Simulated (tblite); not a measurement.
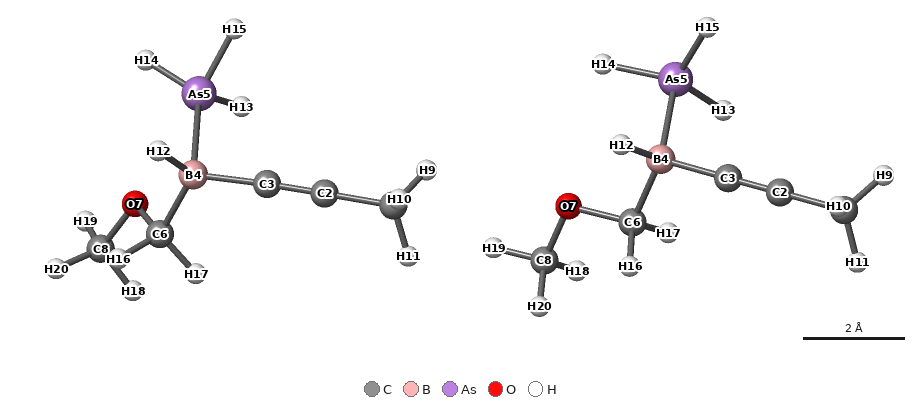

Two geometries of C5H12AsBO, drawn at one scale. One is the start of a relaxation, the other its converged end. The picture is a ball-and-stick view, seen at a tilt.

All numbers below come from GFN2-xTB geometry optimisation, gas phase in tblite 0.8.0. 

Which of the two is the end point?

The left one is the relaxed one. Over 157 geometry steps the energy falls by 165.4 kJ/mol. An H atom moves most after the best rigid fit: 1.44 Å. By element the largest moves are H 1.44 Å, B 0.63 Å, O 0.59 Å, C 0.57 Å, As 0.48 Å. Near-neighbour distances that change, for instance: As–O 3.316 → 2.607 Å, As–B 2.035 → 2.242 Å, As–H 1.559 → 1.480 Å, As–H 1.565 → 1.501 Å. Among the angles between lasting bonds that change: B–As–H 101.6° → 131.1°, H–As–H 116.5° → 92.0°, H–As–H 116.1° → 93.3°. Among other motions, groups turn about B–C by about 50°. Cost: 1.3 s on 1 thread of Arm Neoverse V1, on a shared host.
